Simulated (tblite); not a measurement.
# Run report: C₃HF₂N₂O₂, frequency calculation

System: C₃HF₂N₂O₂, multiplicity 2, SMILES FC(F)Oc1n[c]no1.
Method: GFN2-xTB harmonic vibrations, gas phase (tblite 0.8.0).

It belongs to a series of runs on one base structure; here: H removed from aryl C.

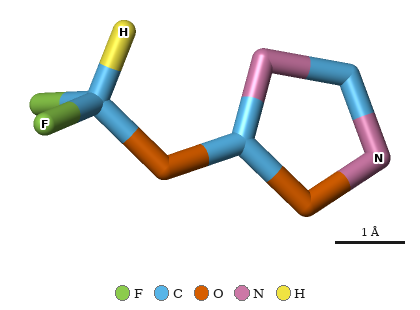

Fig. 1: The input geometry (stick view, seen at a tilt). Bond lengths as drawn: C–F 1.33 to 1.34 Å, C–H 1.10 Å, C–N 1.28 to 1.34 Å, C–O 1.32 to 1.38 Å and N–O 1.40 Å.

### Key numbers

- outcome: converged
- total energy: −822.7236 eV
- zero-point energy: 30.7860 kcal/mol
- hardware: 1 CPU thread, shared host
- peak memory: 0.18 GiB

### The input
```
{"job": {"kind": "ir", "xc": "GFN2-xTB", "basis": "xTB"}, "charge": 0, "multiplicity": 2}
F     -2.275171    -0.070193    -1.503599
C     -1.561832    -0.044951    -0.381809
F     -2.233391     0.708156     0.499768
O     -0.347032     0.548682    -0.676388
C      0.671847     0.201727     0.091585
N      0.691753    -0.694484     1.036193
C      1.971122    -0.615758     1.429406
N      2.709701     0.230243     0.818959
O      1.838516     0.805166    -0.107391
H     -1.456628    -1.063935     0.028274
```

The first line tells a small driver script what to run in tblite; the rest is the geometry in Å.

Command:
```bash
OMP_NUM_THREADS=1 python <driver script> task.json out
```

### What the program printed
```
mode    cm-1     km/mol
  1      29.2      2.89
  2      72.5      0.20
  3     151.7      3.94
  4     285.1      2.09
  5     344.4      2.48
  6     423.5      7.64
  7     512.1     24.73
  8     569.5     20.24
  9     603.2      0.83
 10     693.4     47.17
 11     769.5     16.65
 12     841.6     44.88
 13     909.4      3.52
 14    1043.9    198.83
 15    1049.8    202.98
 16    1066.5     94.47
 17    1107.5    303.10
 18    1247.1     60.20
 19    1258.1     26.26
 20    1266.9     24.08
 21    1315.4    224.48
 22    1493.2    255.52
 23    1583.5    275.25
 24    2898.4     12.05
```

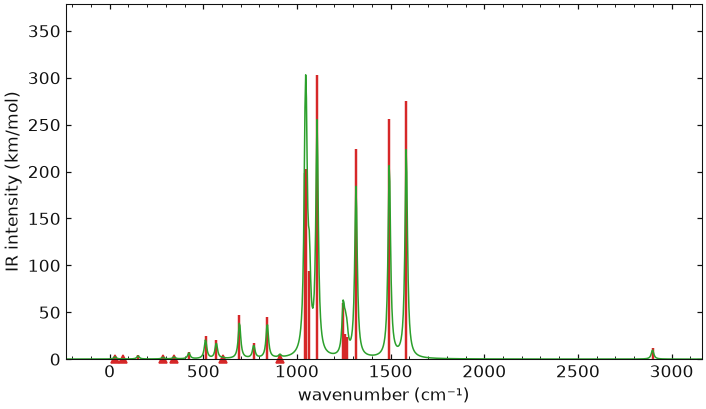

Fig. 2: Harmonic infrared spectrum, unscaled: sticks (degenerate modes added up, dark ones marked on the axis) with a Lorentzian envelope of 16 cm⁻¹ full width, scaled to the tallest stick. 24 modes from 29 to 2898 cm⁻¹, none imaginary. The strongest line is at 1108 cm⁻¹ (303 km/mol).

The GFN2-xTB harmonic vibrations run behind this (10 atoms in its input) took 0.15 s of wall time on one thread of AMD EPYC 9R45. The machine was shared, so the time is rough.
